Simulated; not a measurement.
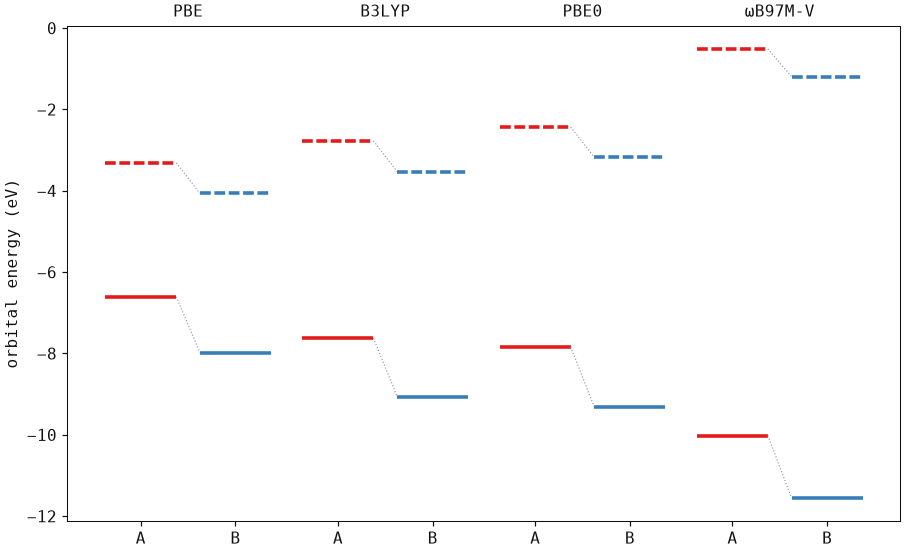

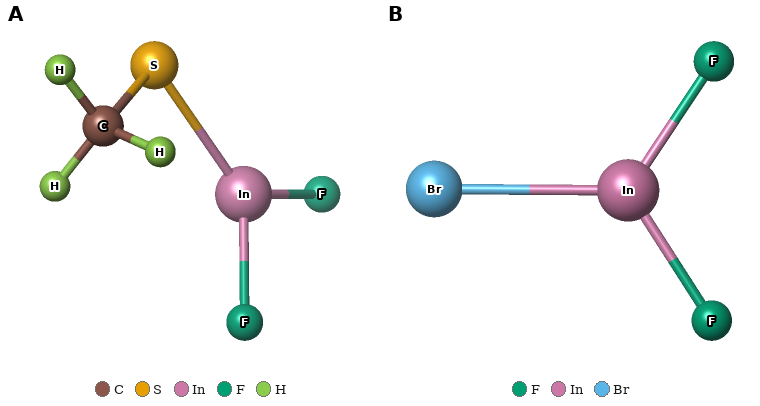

One change: A, CH₃F₂InS (SMILES C[S][In]([F])[F]), becomes B, InBrF₂ (SMILES [F][In]([F])[Br]). CH₃S (bound through S) on In is replaced by Br. HOMO (solid) and LUMO (dashed) computed in def2-TZVPP at PBE0-D4/def2-TZVP geometries, both minima by their frequencies, gas phase.

Q: What does the change do to HOMO and LUMO?

A: PBE: the HOMO falls by 1.37 eV, the LUMO falls by 0.75 eV, and the separation goes from 3.29 to 3.91 eV. B3LYP: the HOMO falls by 1.44 eV, the LUMO falls by 0.76 eV, and the separation goes from 4.85 to 5.53 eV. PBE0: the HOMO falls by 1.48 eV, the LUMO falls by 0.75 eV, and the separation goes from 5.41 to 6.15 eV. ωB97M-V: the HOMO falls by 1.54 eV, the LUMO falls by 0.68 eV, and the separation goes from 9.51 to 10.36 eV.

Q: Do the functionals agree on the effect?

A: They agree on the direction for both levels; the HOMO shift lies between −1.54 and −1.37 eV and the LUMO shift between −0.76 and −0.68 eV, while the separations themselves differ by up to 6.4 eV between functionals.

Note: core potentials past krypton; spin-orbit coupling is left out, and with In it can shift these values; one conformer of each flexible molecule.
